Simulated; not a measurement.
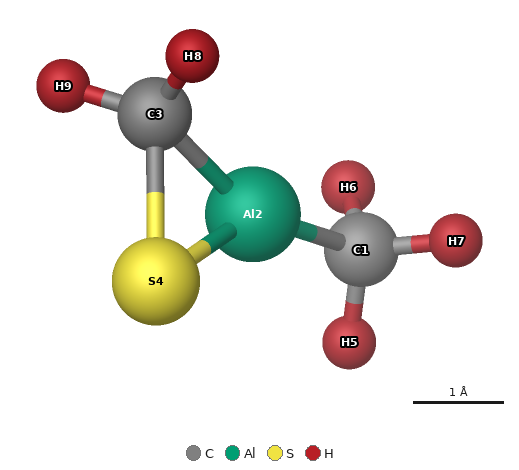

Figure 1. The starting structure (ball-and-stick view, seen at a tilt; atoms are numbered from 1 in the order of the input). Sticks mark near contacts. Bond lengths as drawn: Al–C 1.93 to 1.95 Å, Al–S 2.16 Å, C–H 1.10 to 1.11 Å and C–S 1.95 Å.

## Geometry relaxation, with input and output: C₂H₅AlS (part 1 of 2)

C₂H₅AlS, SMILES [CH3][Al]1[CH2][S]1, computed with RHF/def2-SVPD.

Figures and captions count atoms from 1; the log counts them from 0 in places.

**The input**
```yaml
crystal:
  periodic: [false, false, false]
  atoms:
    - { symbol: C, position_ang: [-0.370421, 1.544965, -0.958671] }
    - { symbol: Al, position_ang: [0.044751, -0.185302, -0.162638] }
    - { symbol: C, position_ang: [0.3411, -1.443646, 1.276094] }
    - { symbol: S, position_ang: [0.609249, -2.240546, -0.481387] }
    - { symbol: H, position_ang: [-0.836686, 1.426443, -1.956088] }
    - { symbol: H, position_ang: [-1.051123, 2.139224, -0.318467] }
    - { symbol: H, position_ang: [0.559639, 2.134134, -1.094099] }
    - { symbol: H, position_ang: [1.274132, -1.474307, 1.865789] }
    - { symbol: H, position_ang: [-0.48224, -1.947265, 1.812467] }
basis:
  gaussian: { orbitals: def2-SVPD }
hamiltonian:
  xc: hf
output:
  forces: true
relax:
  f_tol: 0.003
  max_steps: 120
```

Machine: 1 thread of Arm Neoverse N1, 98 GiB of memory available, shared host.

Run as:
```bash
dft run input.yaml --threads 1 --pin off --max-ram 2560MiB --backend cpu --events-out ev --progress --plain --runs-dir out
```

**The program's output**
```
The last accepted step is kept in [file] (removed where the run ends without a failure and the disk answers)
Engine: dft, aarch64-unknown-linux-gnu
Functional definition: HF
  exchange = exact_x
  correlation = 0
1351 factors; integrals over basis functions are off by at most 3.9e-4 eV
mean field evaluation 1: about -19531.4118 eV, gradient 2.6e1 eV
mean field evaluation 2: about -19531.4382 eV, gradient 2.6e1 eV
mean field evaluation 4: about -19533.6061 eV, gradient 2.6e0 eV
mean field evaluation 8: about -19533.6373 eV, gradient 2.3e-4 eV
mean field -19533.63729958 eV, -717.8479303845 hartree, gradient 2.0e-5 eV, S^2 0.000000; 0 other end points of the search recorded, 0 dependent functions left out
the calculation of the forces begins
reference -19533.63729958 eV, -717.8479303845 hartree; 23, 23 occupied and 108, 108 virtual orbitals, 1351 factors
relax step   1: F+E_penalty+E_count = -19533.63729958 eV  Δ(F+E_penalty+E_count) = +0.000e0 eV  max|allowed force component| = 5.490e-1 eV/Å  Δτ_max = 0.0000 Å  (34 SCF iters, accepted)
these checks for a lower state are left out or cut short: starts, cluster_reference, orbital_swaps, neighbouring_geometries, increment
1351 factors; integrals over basis functions are off by at most 3.8e-4 eV
mean field evaluation 16: about -19533.6673 eV, gradient 6.6e-4 eV
mean field -19533.66731374 eV, -717.8490333849 hartree, gradient 1.6e-5 eV, S^2 0.000000; 0 other end points of the search recorded, 0 dependent functions left out
[... from here on the field's lines of each further geometry are left out, up to the last ...]
relax step   2: F+E_penalty+E_count = -19533.66731374 eV  Δ(F+E_penalty+E_count) = -3.001e-2 eV  max|allowed force component| = 1.321e-1 eV/Å  Δτ_max = 0.0178 Å  (34 SCF iters, accepted)
relax step   3: F+E_penalty+E_count = -19533.66945871 eV  Δ(F+E_penalty+E_count) = -2.145e-3 eV  max|allowed force component| = 6.978e-2 eV/Å  Δτ_max = 0.0170 Å  (34 SCF iters, accepted)
relax step   4: F+E_penalty+E_count = -19533.66981878 eV  Δ(F+E_penalty+E_count) = -3.601e-4 eV  max|allowed force component| = 1.500e-2 eV/Å  Δτ_max = 0.0071 Å  (27 SCF iters, accepted)
relax step   5: F+E_penalty+E_count = -19533.66988903 eV  Δ(F+E_penalty+E_count) = -7.026e-5 eV  max|allowed force component| = 5.202e-3 eV/Å  Δτ_max = 0.0021 Å  (26 SCF iters, accepted)
relax step   6: F+E_penalty+E_count = -19533.66992103 eV  Δ(F+E_penalty+E_count) = -3.199e-5 eV  max|allowed force component| = 5.478e-3 eV/Å  Δτ_max = 0.0037 Å  (26 SCF iters, accepted)
relax step   7: F+E_penalty+E_count = -19533.66995206 eV  Δ(F+E_penalty+E_count) = -3.103e-5 eV  max|allowed force component| = 5.751e-3 eV/Å  Δτ_max = 0.0077 Å  (27 SCF iters, accepted)
relax step   8: F+E_penalty+E_count = -19533.66999709 eV  Δ(F+E_penalty+E_count) = -4.503e-5 eV  max|allowed force component| = 9.029e-3 eV/Å  Δτ_max = 0.0198 Å  (34 SCF iters, accepted)
relax step   9: F+E_penalty+E_count = -19533.67003541 eV  Δ(F+E_penalty+E_count) = -3.832e-5 eV  max|allowed force component| = 1.767e-2 eV/Å  Δτ_max = 0.0224 Å  (34 SCF iters, accepted)
relax step  10: F+E_penalty+E_count = -19533.67007971 eV  Δ(F+E_penalty+E_count) = -4.430e-5 eV  max|allowed force component| = 2.340e-2 eV/Å  Δτ_max = 0.0141 Å  (34 SCF iters, accepted)
relax step  11: F+E_penalty+E_count = -19533.67014038 eV  Δ(F+E_penalty+E_count) = -6.068e-5 eV  max|allowed force component| = 3.296e-2 eV/Å  Δτ_max = 0.0237 Å  (34 SCF iters, accepted)
relax step  12: F+E_penalty+E_count = -19533.67018610 eV  Δ(F+E_penalty+E_count) = -4.571e-5 eV  max|allowed force component| = 2.995e-2 eV/Å  Δτ_max = 0.0118 Å  (34 SCF iters, accepted)
relax step  13: F+E_penalty+E_count = -19533.67026794 eV  Δ(F+E_penalty+E_count) = -8.185e-5 eV  max|allowed force component| = 3.534e-2 eV/Å  Δτ_max = 0.0335 Å  (34 SCF iters, accepted)
relax step  14: F+E_penalty+E_count = -19533.67030091 eV  Δ(F+E_penalty+E_count) = -3.297e-5 eV  max|allowed force component| = 3.865e-2 eV/Å  Δτ_max = 0.0164 Å  (34 SCF iters, accepted)
relax step  15: F+E_penalty+E_count = -19533.67034266 eV  Δ(F+E_penalty+E_count) = -4.175e-5 eV  max|allowed force component| = 3.331e-2 eV/Å  Δτ_max = 0.0088 Å  (27 SCF iters, accepted)
relax step  16: F+E_penalty+E_count = -19533.67043608 eV  Δ(F+E_penalty+E_count) = -9.342e-5 eV  max|allowed force component| = 1.332e-2 eV/Å  Δτ_max = 0.0223 Å  (34 SCF iters, accepted)
relax step  17: F+E_penalty+E_count = -19533.67048680 eV  Δ(F+E_penalty+E_count) = -5.071e-5 eV  max|allowed force component| = 1.418e-2 eV/Å  Δτ_max = 0.0280 Å  (34 SCF iters, accepted)
relax step  18: F+E_penalty+E_count = -19533.67051883 eV  Δ(F+E_penalty+E_count) = -3.203e-5 eV  max|allowed force component| = 2.685e-2 eV/Å  Δτ_max = 0.0317 Å  (34 SCF iters, accepted)
relax step  19: F+E_penalty+E_count = -19533.67053986 eV  Δ(F+E_penalty+E_count) = -2.104e-5 eV  max|allowed force component| = 2.753e-2 eV/Å  Δτ_max = 0.0226 Å  (34 SCF iters, accepted)
relax step  20: F+E_penalty+E_count = -19533.67058634 eV  Δ(F+E_penalty+E_count) = -4.648e-5 eV  max|allowed force component| = 1.581e-2 eV/Å  Δτ_max = 0.0110 Å  (34 SCF iters, accepted)
relax step  21: F+E_penalty+E_count = -19533.67060167 eV  Δ(F+E_penalty+E_count) = -1.533e-5 eV  max|allowed force component| = 8.278e-3 eV/Å  Δτ_max = 0.0078 Å  (27 SCF iters, accepted)
relax step  22: F+E_penalty+E_count = -19533.67061587 eV  Δ(F+E_penalty+E_count) = -1.420e-5 eV  max|allowed force component| = 1.028e-2 eV/Å  Δτ_max = 0.0139 Å  (34 SCF iters, accepted)
relax step  23: F+E_penalty+E_count = -19533.67062835 eV  Δ(F+E_penalty+E_count) = -1.248e-5 eV  max|allowed force component| = 9.728e-3 eV/Å  Δτ_max = 0.0176 Å  (34 SCF iters, accepted)
relax step  24: F+E_penalty+E_count = -19533.67063525 eV  Δ(F+E_penalty+E_count) = -6.898e-6 eV  max|allowed force component| = 7.062e-3 eV/Å  Δτ_max = 0.0101 Å  (26 SCF iters, accepted)
relax step  25: F+E_penalty+E_count = -19533.67063996 eV  Δ(F+E_penalty+E_count) = -4.707e-6 eV  max|allowed force component| = 6.276e-3 eV/Å  Δτ_max = 0.0148 Å  (34 SCF iters, accepted)
relax step  26: F+E_penalty+E_count = -19533.67064132 eV  Δ(F+E_penalty+E_count) = -1.363e-6 eV  max|allowed force component| = 5.500e-3 eV/Å  Δτ_max = 0.0057 Å  (26 SCF iters, accepted)
relax step  27: F+E_penalty+E_count = -19533.67064252 eV  Δ(F+E_penalty+E_count) = -1.205e-6 eV  max|allowed force component| = 3.212e-3 eV/Å  Δτ_max = 0.0008 Å  (22 SCF iters, accepted)
the calculation of the forces begins
reference -19533.67064322 eV, -717.8491557409 hartree; 23, 23 occupied and 108, 108 virtual orbitals, 1351 factors
relax step  28: F+E_penalty+E_count = -19533.67064322 eV  Δ(F+E_penalty+E_count) = -6.967e-7 eV  max|allowed force component| = 8.200e-4 eV/Å  Δτ_max = 0.0010 Å  (21 SCF iters, accepted)
1351 factors; integrals over basis functions are off by at most 4.2e-4 eV
mean field evaluation 192: about -19533.6393 eV, gradient 2.6e0 eV
```

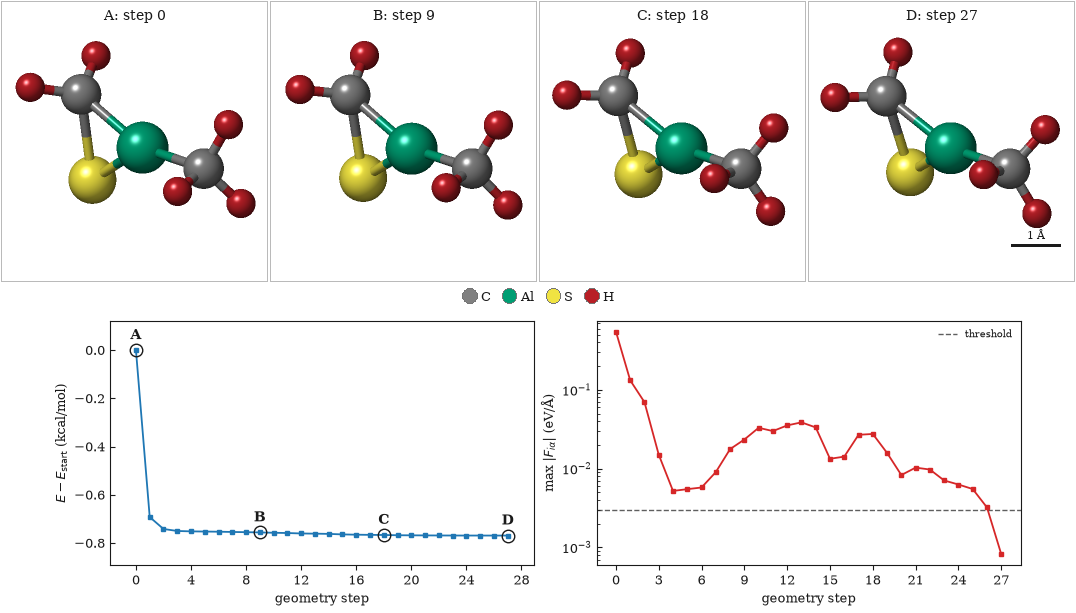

Figure 2. Frames of the relaxation (ball-and-stick view, seen at a tilt) above the curves, on which the letters mark them (the first geometry is step 0 here and step 1 in the log).

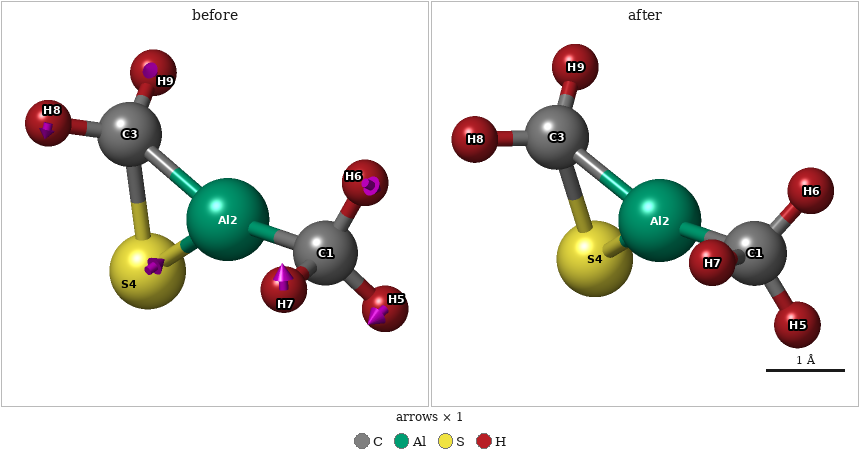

Figure 3. Before (left) and after (right) the relaxation, at one scale (ball-and-stick view, seen at a tilt). The pink arrows give the displacements, at true length. Over 27 geometry steps the energy falls by 0.77 kcal/mol. Largest force component: 0.55 eV/Å at the start, 0.00082 eV/Å at the end. H7 moves most after the best rigid fit: 0.36 Å. Largest moves by element: H 0.36 Å, S 0.32 Å, C 0.07 Å, Al 0.05 Å. Among the contacts that change: Al2–S4 2.155 → 2.134 Å, C3–S4 1.948 → 1.929 Å, C3–H8 1.104 → 1.086 Å, C1–H5 1.107 → 1.092 Å. Among the angles that change: C1–Al2–S4 147.3° → 149.5°, C1–Al2–C3 156.0° → 154.0°. (Atoms are counted from 1 in the order of the input.)

```
mean field -19533.67064322 eV, -717.8491557409 hartree, gradient 2.8e-5 eV, S^2 0.000000; 1 other end points of the search recorded, 0 dependent functions left out
the calculation of the forces begins
reference -19533.67064322 eV, -717.8491557409 hartree; 23, 23 occupied and 108, 108 virtual orbitals, 1351 factors
Total energy: -19533.67064322 eV, -717.8491557409 hartree
Atom 0 at    -0.361005     1.534568    -0.957638 Å, force    -0.000100     0.000065     0.000117 eV/Å
Atom 1 at     0.015696    -0.213739    -0.187632 Å, force    -0.000018    -0.000708     0.000030 eV/Å
Atom 2 at     0.403533    -1.415229     1.260873 Å, force    -0.000055    -0.000820    -0.000662 eV/Å
Atom 3 at     0.303016    -2.312230    -0.444054 Å, force    -0.000044     0.000759     0.000267 eV/Å
Atom 4 at    -0.509655     1.477352    -2.037553 Å, force    -0.000008    -0.000102    -0.000257 eV/Å
Atom 5 at    -1.261234     1.969461    -0.514859 Å, force    -0.000067     0.000036     0.000050 eV/Å
Atom 6 at     0.461066     2.229612    -0.765940 Å, force     0.000199     0.000210     0.000075 eV/Å
Atom 7 at     1.394221    -1.523156     1.692307 Å, force     0.000097     0.000242     0.000210 eV/Å
Atom 8 at    -0.357237    -1.792939     1.937496 Å, force    -0.000004     0.000319     0.000169 eV/Å
Dipole moment:    -0.111234     0.783062     0.067054 e Å
```

**Trajectory as extended XYZ (Å, eV, eV/Å), 28 frames, from step=1 to step=28**
```
9
Properties=species:S:1:pos:R:3:forces:R:3 step=1 energy=-19533.63730
C    -0.3704    1.5450   -0.9587   -0.0670   0.4212  -0.1525
Al    0.0448   -0.1853   -0.1626    0.1129  -0.4269   0.0425
C     0.3411   -1.4436    1.2761    0.0466  -0.2018   0.2788
S     0.6092   -2.2405   -0.4814   -0.1132   0.3776   0.2941
H    -0.8367    1.4264   -1.9561    0.2115   0.0730   0.4853
H    -1.0511    2.1392   -0.3185    0.3126  -0.2593  -0.3311
H     0.5596    2.1341   -1.0941   -0.4496  -0.2573   0.0562
H     1.2741   -1.4743    1.8658   -0.5490  -0.0020  -0.3527
H    -0.4822   -1.9473    1.8125    0.4950   0.2755  -0.3207
9
Properties=species:S:1:pos:R:3:forces:R:3 step=2 energy=-19533.66731
C    -0.3681    1.5409   -0.9538   -0.0163   0.1321  -0.0423
Al    0.0469   -0.1913   -0.1660    0.0341  -0.1240   0.0179
C     0.3387   -1.4351    1.2748    0.0246  -0.1002  -0.0096
S     0.6065   -2.2334   -0.4710   -0.0357   0.1199   0.1038
H    -0.8311    1.4252   -1.9397    0.0449   0.0078   0.1019
H    -1.0433    2.1319   -0.3252    0.0703  -0.0759  -0.0587
H     0.5490    2.1279   -1.0912   -0.0974  -0.0708   0.0194
H     1.2609   -1.4726    1.8540   -0.1232   0.0249  -0.0702
H    -0.4711   -1.9398    1.8011    0.0989   0.0862  -0.0622
9
Properties=species:S:1:pos:R:3:forces:R:3 step=3 energy=-19533.66946
C    -0.3666    1.5371   -0.9513    0.0004  -0.0045  -0.0072
Al    0.0497   -0.1987   -0.1741   -0.0011   0.0144  -0.0043
C     0.3391   -1.4356    1.2672   -0.0098   0.0432  -0.0494
S     0.6067   -2.2363   -0.4712   -0.0028  -0.0075   0.0698
H    -0.8301    1.4276   -1.9338   -0.0060   0.0026  -0.0123
H    -1.0396    2.1186   -0.3180   -0.0101   0.0012   0.0160
H     0.5469    2.1233   -1.0845    0.0134   0.0070   0.0004
H     1.2543   -1.4592    1.8501    0.0290  -0.0215  -0.0050
H    -0.4720   -1.9231    1.7986   -0.0130  -0.0348  -0.0079
9
Properties=species:S:1:pos:R:3:forces:R:3 step=4 energy=-19533.66982
C    -0.3667    1.5381   -0.9527    0.0015  -0.0110  -0.0030
Al    0.0497   -0.1975   -0.1745   -0.0010   0.0086  -0.0088
C     0.3385   -1.4328    1.2680    0.0030  -0.0081  -0.0087
S     0.6057   -2.2366   -0.4641    0.0024  -0.0128  -0.0128
H    -0.8302    1.4295   -1.9354   -0.0042   0.0020  -0.0074
H    -1.0401    2.1175   -0.3179   -0.0086   0.0057   0.0109
H     0.5468    2.1245   -1.0846    0.0096   0.0083   0.0008
H     1.2557   -1.4626    1.8478    0.0079   0.0062   0.0150
H    -0.4711   -1.9264    1.7965   -0.0106   0.0012   0.0140
9
Properties=species:S:1:pos:R:3:forces:R:3 step=5 energy=-19533.66989
C    -0.3666    1.5378   -0.9528    0.0012  -0.0031  -0.0038
Al    0.0502   -0.1985   -0.1762    0.0006   0.0000  -0.0052
C     0.3388   -1.4332    1.2673    0.0007   0.0008  -0.0020
S     0.6055   -2.2387   -0.4646   -0.0005  -0.0027  -0.0001
H    -0.8300    1.4310   -1.9360   -0.0007   0.0025  -0.0004
H    -1.0405    2.1160   -0.3168   -0.0020  -0.0002   0.0038
H     0.5469    2.1252   -1.0835    0.0010   0.0024   0.0016
H     1.2558   -1.4613    1.8481    0.0009   0.0004   0.0032
H    -0.4715   -1.9246    1.7975   -0.0012  -0.0001   0.0029
9
Properties=species:S:1:pos:R:3:forces:R:3 step=6 energy=-19533.66992
C    -0.3664    1.5374   -0.9532    0.0016  -0.0010  -0.0027
Al    0.0510   -0.1999   -0.1787   -0.0001  -0.0032  -0.0016
C     0.3392   -1.4328    1.2666    0.0000   0.0055   0.0040
S     0.6039   -2.2413   -0.4640   -0.0012   0.0008   0.0004
H    -0.8287    1.4332   -1.9372    0.0006   0.0017   0.0015
H    -1.0418    2.1127   -0.3159    0.0005  -0.0016   0.0001
H     0.5465    2.1265   -1.0807   -0.0020   0.0003   0.0015
H     1.2564   -1.4603    1.8474   -0.0012  -0.0018  -0.0015
H    -0.4715   -1.9218    1.7986    0.0018  -0.0007  -0.0016
9
Properties=species:S:1:pos:R:3:forces:R:3 step=7 energy=-19533.66995
C    -0.3661    1.5370   -0.9537    0.0001  -0.0004   0.0015
Al    0.0505   -0.2012   -0.1803   -0.0006   0.0058  -0.0025
C     0.3403   -1.4316    1.2666   -0.0005   0.0001  -0.0003
S     0.5978   -2.2440   -0.4636   -0.0002  -0.0027  -0.0001
H    -0.8228    1.4352   -1.9405    0.0007   0.0000   0.0001
H    -1.0466    2.1080   -0.3179    0.0001  -0.0009  -0.0011
H     0.5456    2.1296   -1.0737   -0.0009  -0.0018   0.0014
H     1.2593   -1.4609    1.8444    0.0012  -0.0002   0.0007
H    -0.4697   -1.9183    1.8017    0.0002   0.0001   0.0003
```

The run behind this (9 atoms in its input) took 2.9 min of wall time on one thread of Arm Neoverse N1. The machine was shared with other jobs. The program was a development build.
